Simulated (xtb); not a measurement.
**Geometry relaxation of C2H5GaO (part 1 of 5)**

C2H5GaO, SMILES [CH3][GaH][CH]=O, computed with GFN2-xTB (xtb 6.7.1).

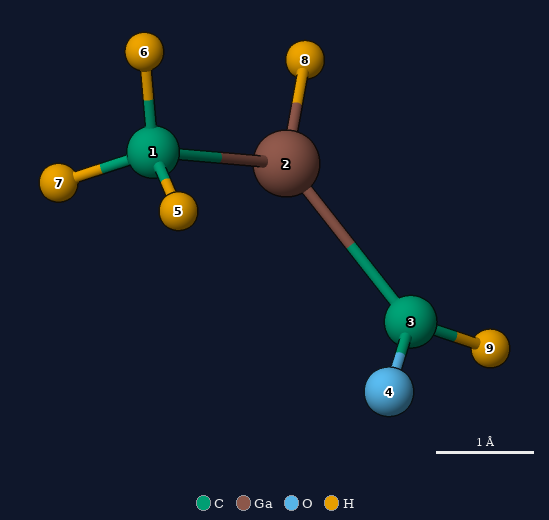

The starting structure (ball-and-stick view, seen at a tilt; atoms are numbered from 1 in the order of the input). Sticks mark near contacts.

**Input file (start.xyz)**
```
9
C2H5GaO
C     -0.556990     0.831190    -1.217680
Ga     0.073650    -0.809640    -0.200570
C      0.686300    -0.528600     1.778210
O      0.600290     0.632580     2.112390
H     -0.207830     1.761450    -0.760600
H     -0.184670     0.781460    -2.245070
H     -1.649100     0.862710    -1.264230
H      0.150460    -2.316660    -0.797570
H      1.067590    -1.266250     2.524210
```

Launched with:
```bash
xtb start.xyz --gfn2 --opt tight | tee xtb.out
```

**Log**
```
* xtb version 6.7.1
   ID    Z sym.   atoms
    1    6 C      1, 3
    2   31 Ga     2
    3    8 O      4
    4    1 H      5-9

           -------------------------------------------------
          |                Calculation Setup                |
           -------------------------------------------------

          program call               : xtb start.xyz --gfn2 --opt tight
          coordinate file            : start.xyz
          omp threads                :                     1

           -------------------------------------------------
          |                 G F N 2 - x T B                 |
           -------------------------------------------------

      * Hamiltonian:
        H0-scaling (s, p, d)           1.850000    2.230000    2.230000
        zeta-weighting                 0.500000
      * Dispersion:
        s8                             2.700000
        a1                             0.520000
        a2                             5.000000
        s9                             5.000000
      * Repulsion:
        kExp                           1.500000    1.000000
        rExp                           1.000000
      * Coulomb:
        alpha                          2.000000
        third order                    shell-resolved
        anisotropic                    true
        a3                             3.000000
        a5                             4.000000
        cn-shift                       1.200000
        cn-exp                         4.000000
        max-rad                        5.000000

          ...................................................
          :                      SETUP                      :
          :.................................................:
          :  # basis functions                  27          :
          :  # atomic orbitals                  26          :
          :  # shells                           14          :
          :  # electrons                        22          :
          :  max. iterations                   250          :
          :  Hamiltonian                  GFN2-xTB          :
          :  restarted?                      false          :
          :  GBSA solvation                  false          :
          :  PC potential                    false          :
          :  electronic temp.          300.0000000     K    :
          :  accuracy                    1.0000000          :
          :  -> integral cutoff          0.2500000E+02      :
          :  -> integral neglect         0.1000000E-07      :
          :  -> SCF convergence          0.1000000E-05 Eh   :
          :  -> wf. convergence          0.1000000E-03 e    :
          :  Broyden damping             0.4000000          :
          :  net charge                          0          :
          :  unpaired electrons                  0          :
          ...................................................

 iter      E             dE          RMSdq      gap      omega  full diag
   1    -12.0556103 -0.120556E+02  0.146E+01    2.73       0.0  T
   2    -12.0975207 -0.419104E-01  0.106E+01    2.06       1.0  T
   3    -12.0602385  0.372823E-01  0.455E+00    2.56       1.0  T
   4    -12.1094740 -0.492355E-01  0.174E+00    2.02       1.0  T
   5    -12.1155855 -0.611157E-02  0.324E-01    2.13       1.0  T
   6    -12.1159994 -0.413897E-03  0.118E-01    2.18       1.0  T
   7    -12.1160099 -0.104633E-04  0.824E-02    2.17       1.0  T
   8    -12.1160120 -0.207434E-05  0.374E-02    2.17       1.0  T
   9    -12.1160129 -0.897607E-06  0.803E-03    2.17       4.2  T
  10    -12.1160129 -0.454492E-07  0.192E-03    2.17      17.4  T
  11    -12.1160129 -0.135361E-08  0.542E-04    2.17      61.4  T
  12    -12.1160129 -0.207306E-09  0.414E-05    2.17     804.8  T

   *** convergence criteria satisfied after 12 iterations ***

         #    Occupation            Energy/Eh            Energy/eV
      -------------------------------------------------------------
         1        2.0000           -0.7242341             -19.7074
       ...           ...                  ...                  ...
         5        2.0000           -0.5415487             -14.7363
         6        2.0000           -0.5377664             -14.6334
         7        2.0000           -0.4928504             -13.4111
         8        2.0000           -0.4820334             -13.1168
         9        2.0000           -0.4790840             -13.0365
        10        2.0000           -0.4103829             -11.1671
        11        2.0000           -0.3738025             -10.1717 (HOMO)
        12                         -0.2938947              -7.9973 (LUMO)
        13                         -0.2299983              -6.2586
        14                         -0.1702198              -4.6319
        15                         -0.0751987              -2.0463
        16                         -0.0158462              -0.4312
       ...                                ...                  ...
        26                          1.1011063              29.9626
      -------------------------------------------------------------
                  HL-Gap            0.0799078 Eh            2.1744 eV
             Fermi-level           -0.3338486 Eh           -9.0845 eV

 SCC (total)                   0 d,  0 h,  0 min,  0.004 sec
 SCC setup                      ...        0 min,  0.000 sec (  1.663%)
 Dispersion                     ...        0 min,  0.000 sec (  0.881%)
 classical contributions        ...        0 min,  0.000 sec (  0.379%)
 integral evaluation            ...        0 min,  0.001 sec ( 15.510%)
 iterations                     ...        0 min,  0.002 sec ( 52.530%)
 molecular gradient             ...        0 min,  0.001 sec ( 27.161%)
 printout                       ...        0 min,  0.000 sec (  1.661%)

         :::::::::::::::::::::::::::::::::::::::::::::::::::::
         ::                     SUMMARY                     ::
         :::::::::::::::::::::::::::::::::::::::::::::::::::::
         :: total energy             -12.006923172015 Eh    ::
         :: gradient norm              0.004187635894 Eh/a0 ::
         :: HOMO-LUMO gap              2.174402237394 eV    ::
         ::.................................................::
         :: SCC energy               -12.116009076023 Eh    ::
         :: -> isotropic ES            0.025792299702 Eh    ::
         :: -> anisotropic ES          0.001522464365 Eh    ::
         :: -> anisotropic XC          0.002894292622 Eh    ::
         :: -> dispersion             -0.003971424152 Eh    ::
         :: repulsion energy           0.109085904008 Eh    ::
         :: add. restraining           0.000000000000 Eh    ::
         :: total charge              -0.000000000000 e     ::
         :::::::::::::::::::::::::::::::::::::::::::::::::::::

      -----------------------------------------------------------
     |                   =====================                   |
     |                        A N C O P T                        |
     |                   =====================                   |
     |               Approximate Normal Coordinate               |
     |                Rational Function Optimizer                |
      -----------------------------------------------------------
      -----------------------------------------------------------
     |                   =====================                   |
     |                        A N C O P T                        |
     |                   =====================                   |
     |               Approximate Normal Coordinate               |
     |                Rational Function Optimizer                |
      -----------------------------------------------------------

          ...................................................
          :                      SETUP                      :
          :.................................................:
          :   optimization level             tight          :
          :   max. optcycles                   200          :
          :   ANC micro-cycles                  20          :
          :   degrees of freedom                21          :
          :.................................................:
          :   RF solver                   davidson          :
          :   write xtbopt.log                true          :
          :   linear?                        false          :
          :   energy convergence         0.1000000E-05 Eh   :
          :   grad. convergence          0.8000000E-03 Eh/α :
          :   maxmium RF displ.          1.0000000          :
          :   Hlow (freq-cutoff)         0.1000000E-01      :
          :   Hmax (freq-cutoff)         5.0000000          :
          :   S6 in model hess.         20.0000000          :
          ...................................................

generating ANC from exact Hessian ...
Using Lindh-Hessian (1995)
 Shifting diagonal of input Hessian by    9.3753349839808767E-003
 Lowest  eigenvalues of input Hessian
    0.000000    0.000000    0.000000    0.000000    0.000000    0.000000
    0.010000    0.010920    0.011032    0.011783    0.013572    0.013749
    0.029138    0.033615    0.037037    0.058934    0.120308    0.121049
 Highest eigenvalues
    0.336195    0.742684    0.890912    1.044671    1.057128    1.976430

........................................................................
.............................. CYCLE    1 ..............................
........................................................................

 iter      E             dE          RMSdq      gap      omega  full diag
   1    -12.1160129 -0.121160E+02  0.208E-05    2.17       0.0  T
   2    -12.1160129 -0.214939E-12  0.958E-06    2.17    3480.6  T
   3    -12.1160129  0.746070E-13  0.103E-05    2.17    3247.4  T
     SCC iter.                  ...        0 min,  0.001 sec
     gradient                   ...        0 min,  0.001 sec
 * total energy  :   -12.0069232 Eh     change       -0.6785683E-12 Eh
   gradient norm :     0.0041872 Eh/α   predicted     0.0000000E+00 (-100.00%)
   displ. norm   :     0.1211298 α      lambda       -0.4215381E-03
   maximum displ.:     0.1077818 α      in ANC's #7, #3, #6, ...

........................................................................
.............................. CYCLE    2 ..............................
........................................................................

 iter      E             dE          RMSdq      gap      omega  full diag
   1    -12.1161153 -0.121161E+02  0.813E-01    2.19       0.0  T
   2    -12.1161206 -0.529948E-05  0.473E-01    2.18       1.0  T
   3    -12.1160990  0.215795E-04  0.132E-01    2.18       1.0  T
   4    -12.1161234 -0.244336E-04  0.267E-02    2.18       1.2  T
   5    -12.1161234  0.766194E-07  0.178E-02    2.18       1.9  T
   6    -12.1161236 -0.194659E-06  0.249E-03    2.18      13.4  T
   7    -12.1161236 -0.700478E-08  0.633E-04    2.18      52.7  T
   8    -12.1161236 -0.818394E-09  0.251E-04    2.18     132.9  T
     SCC iter.                  ...        0 min,  0.001 sec
     gradient                   ...        0 min,  0.001 sec
 * total energy  :   -12.0071063 Eh     change       -0.1831235E-03 Eh
   gradient norm :     0.0020213 Eh/α   predicted    -0.2138622E-03 (  16.79%)
   displ. norm   :     0.0625612 α      lambda       -0.7173355E-04
   maximum displ.:     0.0507874 α      in ANC's #5, #6, #1, ...

........................................................................
.............................. CYCLE    3 ..............................
........................................................................

 iter      E             dE          RMSdq      gap      omega  full diag
   1    -12.1160038 -0.121160E+02  0.404E-01    2.17       0.0  T
   2    -12.1160053 -0.151360E-05  0.234E-01    2.17       1.0  T
   3    -12.1160042  0.105063E-05  0.299E-02    2.17       1.1  T
   4    -12.1160058 -0.158394E-05  0.892E-03    2.17       3.7  T
   5    -12.1160058  0.125631E-07  0.569E-03    2.17       5.9  T
   6    -12.1160059 -0.544215E-07  0.793E-04    2.17      42.0  T
   7    -12.1160059 -0.117769E-09  0.340E-04    2.17      98.1  T
     SCC iter.                  ...        0 min,  0.001 sec
     gradient                   ...        0 min,  0.001 sec
 * total energy  :   -12.0070691 Eh     change        0.3718484E-04 Eh
   gradient norm :     0.0035664 Eh/α   predicted    -0.3600819E-04 (-196.84%)
   displ. norm   :     0.0529800 α      lambda       -0.1483081E-03
   maximum displ.:     0.0341264 α      in ANC's #5, #6, #9, ...

........................................................................
.............................. CYCLE    4 ..............................
........................................................................

 iter      E             dE          RMSdq      gap      omega  full diag
   1    -12.1161257 -0.121161E+02  0.412E-01    2.17       0.0  T
   2    -12.1161269 -0.123932E-05  0.238E-01    2.17       1.0  T
   3    -12.1161254  0.149751E-05  0.391E-02    2.17       1.0  T
   4    -12.1161274 -0.195501E-05  0.123E-02    2.17       2.7  T
   5    -12.1161273  0.779132E-07  0.844E-03    2.17       3.9  T
   6    -12.1161274 -0.906532E-07  0.108E-03    2.17      30.8  T
   7    -12.1161274 -0.552868E-09  0.291E-04    2.17     114.5  T
   8    -12.1161274 -0.308749E-10  0.651E-05    2.17     512.2  T
     SCC iter.                  ...        0 min,  0.001 sec
     gradient                   ...        0 min,  0.001 sec
 * total energy  :   -12.0071446 Eh     change       -0.7552895E-04 Eh
   gradient norm :     0.0012270 Eh/α   predicted    -0.7436157E-04 (  -1.55%)
   displ. norm   :     0.0263614 α      lambda       -0.7654178E-05
   maximum displ.:     0.0187142 α      in ANC's #7, #9, #2, ...
```

The xtb run behind this (9 atoms in its input) took 0.11 s of wall time on one thread of Intel Xeon Platinum 8375C (Ice Lake). The host was shared with other jobs, which can slow a run.
